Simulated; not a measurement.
# Molecular dynamics of C2H6AlNOS (part 1 of 4)

The run: molecular dynamics of C2H6AlNOS. Method and program: RKS PBE0-D4/cc-pVDZ.

It belongs to a series of runs on one base structure; here: dynamics from the highest image of the converged band.

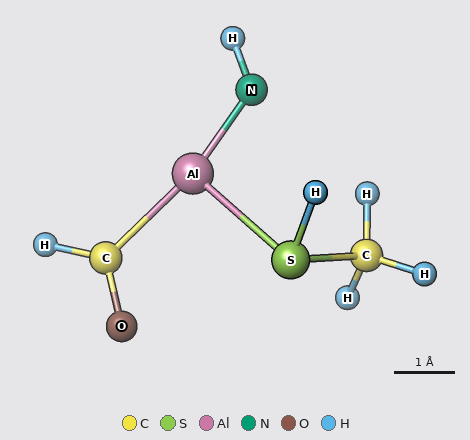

The structure as given in the input (ball-and-stick view, seen on its broad side). Sticks mark near contacts.

The input
```yaml
crystal:
  periodic: [false, false, false]
  atoms:
    - { symbol: C, position_ang: [-0.858946, -1.545157, -0.869533] }
    - { symbol: S, position_ang: [-1.341386, -0.415971, 0.484109] }
    - { symbol: Al, position_ang: [0.830339, 0.747537, 0.604697] }
    - { symbol: "N", position_ang: [1.782383, -0.619147, 0.996718] }
    - { symbol: C, position_ang: [0.183425, 2.588079, 0.005406] }
    - { symbol: O, position_ang: [-0.969926, 2.680427, -0.362862] }
    - { symbol: H, position_ang: [-0.930758, -0.967093, -1.80025] }
    - { symbol: H, position_ang: [0.177652, -1.859863, -0.684037] }
    - { symbol: H, position_ang: [-1.558981, -2.389667, -0.901162] }
    - { symbol: H, position_ang: [-0.878756, -1.210441, 1.485787] }
    - { symbol: H, position_ang: [2.796798, -0.564083, 1.111866] }
    - { symbol: H, position_ang: [0.845255, 3.50018, -0.036738] }
basis:
  gaussian: { orbitals: cc-pVDZ }
hamiltonian:
  xc: pbe0
  dispersion: d4
md:
  timestep: 0.5
  n_steps: 200
  ensemble: nve
  temperature: 100.0
  initial_velocities: maxwell_boltzmann
  seed: 5628
```

Run on 2 threads of AMD EPYC (Zen 5), 16 GiB of memory available, shared host.

Launched with:
```bash
dft run input.yaml --threads 2 --pin off --max-ram 3072MiB --backend cpu --events-out ev --progress --plain --runs-dir out
```

What the program printed
```
Engine: dft, x86_64-unknown-linux-gnu
Functional definition: PBE0
  parameter a = 0.25
  parameter kappa = 0.804
  parameter beta = 0.06672455060314922
  exchange = (1 - a)*pbe_x(kappa = kappa, mu = beta*pi^2/3) + a*exact_x
  correlation = pbe_c(beta = beta)
1321 factors; integrals over basis functions are off by at most 4.6e-4 eV
mean field evaluation 1: about -23111.2073 eV, gradient 8.1e1 eV
mean field evaluation 2: about -23023.4650 eV, gradient 1.6e2 eV
mean field evaluation 4: about -23125.5240 eV, gradient 1.8e1 eV
mean field evaluation 8: about -23126.2229 eV, gradient 6.0e-1 eV
mean field evaluation 16: about -23126.2750 eV, gradient 7.1e-4 eV
mean field -23126.27495975 eV, -849.8749292186 hartree, gradient 4.4e-5 eV, S^2 0.000000; 0 other end points of the search recorded, 0 dependent functions left out
the calculation of the forces begins
reference -23126.27499242 eV, -849.8749304192 hartree; 31, 31 occupied and 91, 91 virtual orbitals, 1321 factors
md step     0: t =     0.00 fs  T =   100.0 K  F+E_penalty+E_count = -23126.52492709 eV  E_kin = 0.129260 eV  conserved = -23126.39566709 eV  (32 SCF iters)
these checks for a lower state are left out or cut short: starts, cluster_reference, orbital_swaps, neighbouring_geometries, increment
1321 factors; integrals over basis functions are off by at most 4.5e-4 eV
mean field -23126.27309194 eV, -849.8748605779 hartree, gradient 2.7e-5 eV, S^2 0.000000; 0 other end points of the search recorded, 0 dependent functions left out
the calculation of the forces begins
reference -23126.27312461 eV, -849.8748617786 hartree; 31, 31 occupied and 91, 91 virtual orbitals, 1321 factors
md step     1: t =     0.50 fs  T =    98.6 K  F+E_penalty+E_count = -23126.52303230 eV  E_kin = 0.127391 eV  conserved = -23126.39564127 eV  (30 SCF iters)
[... from here on the SCF iterations and repeated set-up lines of each step are left out, up to the last step ...]
md step     2: t =     1.00 fs  T =    93.9 K  F+E_penalty+E_count = -23126.51695279 eV  E_kin = 0.121401 eV  conserved = -23126.39555166 eV  (30 SCF iters)
md step     3: t =     1.50 fs  T =    87.2 K  F+E_penalty+E_count = -23126.50811660 eV  E_kin = 0.112692 eV  conserved = -23126.39542411 eV  (29 SCF iters)
md step     4: t =     2.00 fs  T =    79.9 K  F+E_penalty+E_count = -23126.49853396 eV  E_kin = 0.103235 eV  conserved = -23126.39529858 eV  (30 SCF iters)
md step     5: t =     2.50 fs  T =    73.5 K  F+E_penalty+E_count = -23126.49017804 eV  E_kin = 0.094964 eV  conserved = -23126.39521431 eV  (30 SCF iters)
md step     6: t =     3.00 fs  T =    69.0 K  F+E_penalty+E_count = -23126.48437482 eV  E_kin = 0.089179 eV  conserved = -23126.39519574 eV  (30 SCF iters)
md step     7: t =     3.50 fs  T =    66.7 K  F+E_penalty+E_count = -23126.48142438 eV  E_kin = 0.086181 eV  conserved = -23126.39524326 eV  (29 SCF iters)
md step     8: t =     4.00 fs  T =    66.0 K  F+E_penalty+E_count = -23126.48059414 eV  E_kin = 0.085260 eV  conserved = -23126.39533374 eV  (30 SCF iters)
md step     9: t =     4.50 fs  T =    65.8 K  F+E_penalty+E_count = -23126.48047421 eV  E_kin = 0.085043 eV  conserved = -23126.39543081 eV  (28 SCF iters)
md step    10: t =     5.00 fs  T =    65.0 K  F+E_penalty+E_count = -23126.47954173 eV  E_kin = 0.084043 eV  conserved = -23126.39549890 eV  (30 SCF iters)
md step    11: t =     5.50 fs  T =    62.8 K  F+E_penalty+E_count = -23126.47671663 eV  E_kin = 0.081201 eV  conserved = -23126.39551538 eV  (30 SCF iters)
md step    12: t =     6.00 fs  T =    59.0 K  F+E_penalty+E_count = -23126.47171928 eV  E_kin = 0.076243 eV  conserved = -23126.39547668 eV  (29 SCF iters)
md step    13: t =     6.50 fs  T =    53.9 K  F+E_penalty+E_count = -23126.46513291 eV  E_kin = 0.069736 eV  conserved = -23126.39539723 eV  (29 SCF iters)
md step    14: t =     7.00 fs  T =    48.6 K  F+E_penalty+E_count = -23126.45818274 eV  E_kin = 0.062879 eV  conserved = -23126.39530329 eV  (29 SCF iters)
md step    15: t =     7.50 fs  T =    44.2 K  F+E_penalty+E_count = -23126.45232776 eV  E_kin = 0.057104 eV  conserved = -23126.39522382 eV  (30 SCF iters)
md step    16: t =     8.00 fs  T =    41.5 K  F+E_penalty+E_count = -23126.44880684 eV  E_kin = 0.053625 eV  conserved = -23126.39518161 eV  (28 SCF iters)
md step    17: t =     8.50 fs  T =    41.1 K  F+E_penalty+E_count = -23126.44827964 eV  E_kin = 0.053093 eV  conserved = -23126.39518696 eV  (29 SCF iters)
md step    18: t =     9.00 fs  T =    42.9 K  F+E_penalty+E_count = -23126.45066270 eV  E_kin = 0.055427 eV  conserved = -23126.39523561 eV  (28 SCF iters)
md step    19: t =     9.50 fs  T =    46.3 K  F+E_penalty+E_count = -23126.45519382 eV  E_kin = 0.059883 eV  conserved = -23126.39531130 eV  (28 SCF iters)
md step    20: t =    10.00 fs  T =    50.5 K  F+E_penalty+E_count = -23126.46068621 eV  E_kin = 0.065295 eV  conserved = -23126.39539155 eV  (30 SCF iters)
md step    21: t =    10.50 fs  T =    54.5 K  F+E_penalty+E_count = -23126.46588146 eV  E_kin = 0.070427 eV  conserved = -23126.39545479 eV  (33 SCF iters)
md step    22: t =    11.00 fs  T =    57.5 K  F+E_penalty+E_count = -23126.46978949 eV  E_kin = 0.074303 eV  conserved = -23126.39548650 eV  (28 SCF iters)
md step    23: t =    11.50 fs  T =    59.1 K  F+E_penalty+E_count = -23126.47191652 eV  E_kin = 0.076433 eV  conserved = -23126.39548319 eV  (28 SCF iters)
md step    24: t =    12.00 fs  T =    59.5 K  F+E_penalty+E_count = -23126.47232086 eV  E_kin = 0.076868 eV  conserved = -23126.39545248 eV  (28 SCF iters)
md step    25: t =    12.50 fs  T =    58.9 K  F+E_penalty+E_count = -23126.47149329 eV  E_kin = 0.076084 eV  conserved = -23126.39540931 eV  (27 SCF iters)
md step    26: t =    13.00 fs  T =    57.8 K  F+E_penalty+E_count = -23126.47012045 eV  E_kin = 0.074750 eV  conserved = -23126.39537060 eV  (28 SCF iters)
md step    27: t =    13.50 fs  T =    56.8 K  F+E_penalty+E_count = -23126.46882593 eV  E_kin = 0.073478 eV  conserved = -23126.39534745 eV  (29 SCF iters)
md step    28: t =    14.00 fs  T =    56.2 K  F+E_penalty+E_count = -23126.46799147 eV  E_kin = 0.072649 eV  conserved = -23126.39534278 eV  (29 SCF iters)
md step    29: t =    14.50 fs  T =    56.0 K  F+E_penalty+E_count = -23126.46770661 eV  E_kin = 0.072355 eV  conserved = -23126.39535203 eV  (28 SCF iters)
md step    30: t =    15.00 fs  T =    56.1 K  F+E_penalty+E_count = -23126.46783594 eV  E_kin = 0.072469 eV  conserved = -23126.39536701 eV  (29 SCF iters)
md step    31: t =    15.50 fs  T =    56.3 K  F+E_penalty+E_count = -23126.46814740 eV  E_kin = 0.072768 eV  conserved = -23126.39537971 eV  (30 SCF iters)
md step    32: t =    16.00 fs  T =    56.5 K  F+E_penalty+E_count = -23126.46844050 eV  E_kin = 0.073056 eV  conserved = -23126.39538471 eV  (29 SCF iters)
md step    33: t =    16.50 fs  T =    56.7 K  F+E_penalty+E_count = -23126.46863419 eV  E_kin = 0.073254 eV  conserved = -23126.39538024 eV  (30 SCF iters)
md step    34: t =    17.00 fs  T =    56.8 K  F+E_penalty+E_count = -23126.46879522 eV  E_kin = 0.073427 eV  conserved = -23126.39536840 eV  (29 SCF iters)
md step    35: t =    17.50 fs  T =    57.1 K  F+E_penalty+E_count = -23126.46910189 eV  E_kin = 0.073747 eV  conserved = -23126.39535499 eV  (29 SCF iters)
md step    36: t =    18.00 fs  T =    57.6 K  F+E_penalty+E_count = -23126.46975149 eV  E_kin = 0.074404 eV  conserved = -23126.39534753 eV  (30 SCF iters)
md step    37: t =    18.50 fs  T =    58.4 K  F+E_penalty+E_count = -23126.47084339 eV  E_kin = 0.075492 eV  conserved = -23126.39535186 eV  (30 SCF iters)
md step    38: t =    19.00 fs  T =    59.5 K  F+E_penalty+E_count = -23126.47228918 eV  E_kin = 0.076920 eV  conserved = -23126.39536922 eV  (30 SCF iters)
md step    39: t =    19.50 fs  T =    60.7 K  F+E_penalty+E_count = -23126.47379785 eV  E_kin = 0.078403 eV  conserved = -23126.39539471 eV  (30 SCF iters)
md step    40: t =    20.00 fs  T =    61.5 K  F+E_penalty+E_count = -23126.47495581 eV  E_kin = 0.079537 eV  conserved = -23126.39541873 eV  (30 SCF iters)
md step    41: t =    20.50 fs  T =    61.9 K  F+E_penalty+E_count = -23126.47537903 eV  E_kin = 0.079949 eV  conserved = -23126.39543042 eV  (29 SCF iters)
md step    42: t =    21.00 fs  T =    61.5 K  F+E_penalty+E_count = -23126.47488191 eV  E_kin = 0.079460 eV  conserved = -23126.39542239 eV  (30 SCF iters)
md step    43: t =    21.50 fs  T =    60.5 K  F+E_penalty+E_count = -23126.47359326 eV  E_kin = 0.078199 eV  conserved = -23126.39539381 eV  (30 SCF iters)
md step    44: t =    22.00 fs  T =    59.3 K  F+E_penalty+E_count = -23126.47196324 eV  E_kin = 0.076610 eV  conserved = -23126.39535287 eV  (33 SCF iters)
md step    45: t =    22.50 fs  T =    58.3 K  F+E_penalty+E_count = -23126.47063218 eV  E_kin = 0.075317 eV  conserved = -23126.39531517 eV  (29 SCF iters)
md step    46: t =    23.00 fs  T =    57.9 K  F+E_penalty+E_count = -23126.47018438 eV  E_kin = 0.074885 eV  conserved = -23126.39529893 eV  (30 SCF iters)
md step    47: t =    23.50 fs  T =    58.4 K  F+E_penalty+E_count = -23126.47086647 eV  E_kin = 0.075549 eV  conserved = -23126.39531705 eV  (30 SCF iters)
md step    48: t =    24.00 fs  T =    59.6 K  F+E_penalty+E_count = -23126.47239175 eV  E_kin = 0.077022 eV  conserved = -23126.39536980 eV  (30 SCF iters)
md step    49: t =    24.50 fs  T =    60.7 K  F+E_penalty+E_count = -23126.47394150 eV  E_kin = 0.078500 eV  conserved = -23126.39544190 eV  (29 SCF iters)
md step    50: t =    25.00 fs  T =    61.0 K  F+E_penalty+E_count = -23126.47440444 eV  E_kin = 0.078898 eV  conserved = -23126.39550671 eV  (30 SCF iters)
md step    51: t =    25.50 fs  T =    59.8 K  F+E_penalty+E_count = -23126.47278708 eV  E_kin = 0.077250 eV  conserved = -23126.39553704 eV  (30 SCF iters)
md step    52: t =    26.00 fs  T =    56.6 K  F+E_penalty+E_count = -23126.46863645 eV  E_kin = 0.073121 eV  conserved = -23126.39551546 eV  (30 SCF iters)
md step    53: t =    26.50 fs  T =    51.7 K  F+E_penalty+E_count = -23126.46230176 eV  E_kin = 0.066858 eV  conserved = -23126.39544361 eV  (28 SCF iters)
md step    54: t =    27.00 fs  T =    46.1 K  F+E_penalty+E_count = -23126.45490953 eV  E_kin = 0.059568 eV  conserved = -23126.39534192 eV  (28 SCF iters)
md step    55: t =    27.50 fs  T =    40.9 K  F+E_penalty+E_count = -23126.44804711 eV  E_kin = 0.052804 eV  conserved = -23126.39524270 eV  (28 SCF iters)
md step    56: t =    28.00 fs  T =    37.2 K  F+E_penalty+E_count = -23126.44326266 eV  E_kin = 0.048085 eV  conserved = -23126.39517815 eV  (29 SCF iters)
md step    57: t =    28.50 fs  T =    35.9 K  F+E_penalty+E_count = -23126.44156519 eV  E_kin = 0.046397 eV  conserved = -23126.39516853 eV  (29 SCF iters)
md step    58: t =    29.00 fs  T =    37.1 K  F+E_penalty+E_count = -23126.44310708 eV  E_kin = 0.047892 eV  conserved = -23126.39521538 eV  (29 SCF iters)
md step    59: t =    29.50 fs  T =    40.1 K  F+E_penalty+E_count = -23126.44715534 eV  E_kin = 0.051853 eV  conserved = -23126.39530217 eV  (29 SCF iters)
md step    60: t =    30.00 fs  T =    44.1 K  F+E_penalty+E_count = -23126.45234483 eV  E_kin = 0.056943 eV  conserved = -23126.39540141 eV  (29 SCF iters)
md step    61: t =    30.50 fs  T =    47.7 K  F+E_penalty+E_count = -23126.45710848 eV  E_kin = 0.061625 eV  conserved = -23126.39548342 eV  (29 SCF iters)
md step    62: t =    31.00 fs  T =    50.0 K  F+E_penalty+E_count = -23126.46014022 eV  E_kin = 0.064614 eV  conserved = -23126.39552578 eV  (29 SCF iters)
md step    63: t =    31.50 fs  T =    50.5 K  F+E_penalty+E_count = -23126.46075427 eV  E_kin = 0.065236 eV  conserved = -23126.39551790 eV  (29 SCF iters)
md step    64: t =    32.00 fs  T =    49.2 K  F+E_penalty+E_count = -23126.45905708 eV  E_kin = 0.063594 eV  conserved = -23126.39546316 eV  (29 SCF iters)
md step    65: t =    32.50 fs  T =    46.8 K  F+E_penalty+E_count = -23126.45589642 eV  E_kin = 0.060518 eV  conserved = -23126.39537793 eV  (29 SCF iters)
md step    66: t =    33.00 fs  T =    44.3 K  F+E_penalty+E_count = -23126.45260190 eV  E_kin = 0.057314 eV  conserved = -23126.39528802 eV  (28 SCF iters)
md step    67: t =    33.50 fs  T =    42.8 K  F+E_penalty+E_count = -23126.45057708 eV  E_kin = 0.055355 eV  conserved = -23126.39522199 eV  (33 SCF iters)
md step    68: t =    34.00 fs  T =    43.1 K  F+E_penalty+E_count = -23126.45085054 eV  E_kin = 0.055648 eV  conserved = -23126.39520247 eV  (29 SCF iters)
md step    69: t =    34.50 fs  T =    45.2 K  F+E_penalty+E_count = -23126.45372308 eV  E_kin = 0.058485 eV  conserved = -23126.39523802 eV  (29 SCF iters)
md step    70: t =    35.00 fs  T =    49.0 K  F+E_penalty+E_count = -23126.45863616 eV  E_kin = 0.063317 eV  conserved = -23126.39531929 eV  (28 SCF iters)
md step    71: t =    35.50 fs  T =    53.3 K  F+E_penalty+E_count = -23126.46432078 eV  E_kin = 0.068899 eV  conserved = -23126.39542136 eV  (29 SCF iters)
md step    72: t =    36.00 fs  T =    57.0 K  F+E_penalty+E_count = -23126.46918700 eV  E_kin = 0.073675 eV  conserved = -23126.39551215 eV  (29 SCF iters)
md step    73: t =    36.50 fs  T =    59.0 K  F+E_penalty+E_count = -23126.47182570 eV  E_kin = 0.076263 eV  conserved = -23126.39556315 eV  (29 SCF iters)
md step    74: t =    37.00 fs  T =    58.7 K  F+E_penalty+E_count = -23126.47145515 eV  E_kin = 0.075897 eV  conserved = -23126.39555812 eV  (29 SCF iters)
md step    75: t =    37.50 fs  T =    56.2 K  F+E_penalty+E_count = -23126.46817119 eV  E_kin = 0.072672 eV  conserved = -23126.39549887 eV  (30 SCF iters)
md step    76: t =    38.00 fs  T =    52.2 K  F+E_penalty+E_count = -23126.46292293 eV  E_kin = 0.067520 eV  conserved = -23126.39540299 eV  (30 SCF iters)
md step    77: t =    38.50 fs  T =    47.9 K  F+E_penalty+E_count = -23126.45723184 eV  E_kin = 0.061933 eV  conserved = -23126.39529907 eV  (30 SCF iters)
md step    78: t =    39.00 fs  T =    44.5 K  F+E_penalty+E_count = -23126.45274170 eV  E_kin = 0.057524 eV  conserved = -23126.39521747 eV  (29 SCF iters)
md step    79: t =    39.50 fs  T =    43.0 K  F+E_penalty+E_count = -23126.45074060 eV  E_kin = 0.055559 eV  conserved = -23126.39518128 eV  (29 SCF iters)
md step    80: t =    40.00 fs  T =    43.8 K  F+E_penalty+E_count = -23126.45179918 eV  E_kin = 0.056600 eV  conserved = -23126.39519945 eV  (30 SCF iters)
md step    81: t =    40.50 fs  T =    46.7 K  F+E_penalty+E_count = -23126.45563209 eV  E_kin = 0.060368 eV  conserved = -23126.39526429 eV  (30 SCF iters)
md step    82: t =    41.00 fs  T =    51.0 K  F+E_penalty+E_count = -23126.46122044 eV  E_kin = 0.065866 eV  conserved = -23126.39535417 eV  (30 SCF iters)
md step    83: t =    41.50 fs  T =    55.5 K  F+E_penalty+E_count = -23126.46715221 eV  E_kin = 0.071712 eV  conserved = -23126.39544043 eV  (30 SCF iters)
md step    84: t =    42.00 fs  T =    59.2 K  F+E_penalty+E_count = -23126.47207014 eV  E_kin = 0.076573 eV  conserved = -23126.39549699 eV  (29 SCF iters)
md step    85: t =    42.50 fs  T =    61.6 K  F+E_penalty+E_count = -23126.47508018 eV  E_kin = 0.079572 eV  conserved = -23126.39550860 eV  (29 SCF iters)
md step    86: t =    43.00 fs  T =    62.3 K  F+E_penalty+E_count = -23126.47598762 eV  E_kin = 0.080511 eV  conserved = -23126.39547613 eV  (30 SCF iters)
md step    87: t =    43.50 fs  T =    61.8 K  F+E_penalty+E_count = -23126.47528345 eV  E_kin = 0.079868 eV  conserved = -23126.39541569 eV  (30 SCF iters)
md step    88: t =    44.00 fs  T =    60.8 K  F+E_penalty+E_count = -23126.47389386 eV  E_kin = 0.078541 eV  conserved = -23126.39535248 eV  (30 SCF iters)
md step    89: t =    44.50 fs  T =    59.9 K  F+E_penalty+E_count = -23126.47279122 eV  E_kin = 0.077480 eV  conserved = -23126.39531073 eV  (30 SCF iters)
md step    90: t =    45.00 fs  T =    59.8 K  F+E_penalty+E_count = -23126.47262045 eV  E_kin = 0.077316 eV  conserved = -23126.39530412 eV  (33 SCF iters)
md step    91: t =    45.50 fs  T =    60.5 K  F+E_penalty+E_count = -23126.47348638 eV  E_kin = 0.078155 eV  conserved = -23126.39533117 eV  (29 SCF iters)
md step    92: t =    46.00 fs  T =    61.6 K  F+E_penalty+E_count = -23126.47497541 eV  E_kin = 0.079598 eV  conserved = -23126.39537700 eV  (30 SCF iters)
md step    93: t =    46.50 fs  T =    62.6 K  F+E_penalty+E_count = -23126.47638257 eV  E_kin = 0.080962 eV  conserved = -23126.39542106 eV  (30 SCF iters)
md step    94: t =    47.00 fs  T =    63.1 K  F+E_penalty+E_count = -23126.47702706 eV  E_kin = 0.081581 eV  conserved = -23126.39544639 eV  (30 SCF iters)
md step    95: t =    47.50 fs  T =    62.7 K  F+E_penalty+E_count = -23126.47651274 eV  E_kin = 0.081066 eV  conserved = -23126.39544701 eV  (30 SCF iters)
md step    96: t =    48.00 fs  T =    61.4 K  F+E_penalty+E_count = -23126.47482701 eV  E_kin = 0.079399 eV  conserved = -23126.39542836 eV  (30 SCF iters)
md step    97: t =    48.50 fs  T =    59.5 K  F+E_penalty+E_count = -23126.47226037 eV  E_kin = 0.076857 eV  conserved = -23126.39540338 eV  (29 SCF iters)
md step    98: t =    49.00 fs  T =    57.1 K  F+E_penalty+E_count = -23126.46921163 eV  E_kin = 0.073827 eV  conserved = -23126.39538440 eV  (29 SCF iters)
md step    99: t =    49.50 fs  T =    54.6 K  F+E_penalty+E_count = -23126.46599604 eV  E_kin = 0.070619 eV  conserved = -23126.39537719 eV  (30 SCF iters)
md step   100: t =    50.00 fs  T =    52.1 K  F+E_penalty+E_count = -23126.46275422 eV  E_kin = 0.067376 eV  conserved = -23126.39537849 eV  (30 SCF iters)
md step   101: t =    50.50 fs  T =    49.6 K  F+E_penalty+E_count = -23126.45949582 eV  E_kin = 0.064116 eV  conserved = -23126.39537971 eV  (29 SCF iters)
md step   102: t =    51.00 fs  T =    47.1 K  F+E_penalty+E_count = -23126.45622707 eV  E_kin = 0.060855 eV  conserved = -23126.39537244 eV  (29 SCF iters)
md step   103: t =    51.50 fs  T =    44.7 K  F+E_penalty+E_count = -23126.45307259 eV  E_kin = 0.057718 eV  conserved = -23126.39535466 eV  (28 SCF iters)
md step   104: t =    52.00 fs  T =    42.5 K  F+E_penalty+E_count = -23126.45031193 eV  E_kin = 0.054981 eV  conserved = -23126.39533072 eV  (28 SCF iters)
md step   105: t =    52.50 fs  T =    41.0 K  F+E_penalty+E_count = -23126.44831907 eV  E_kin = 0.053011 eV  conserved = -23126.39530832 eV  (28 SCF iters)
md step   106: t =    53.00 fs  T =    40.3 K  F+E_penalty+E_count = -23126.44744820 eV  E_kin = 0.052154 eV  conserved = -23126.39529400 eV  (29 SCF iters)
```

Cost: the PBE0-D4/cc-pVDZ dynamics run behind this (12 atoms in its input) took 5.2 min of wall time on 2 threads of AMD EPYC 9R45 (Zen 5). The machine was shared, and the program was a development build.
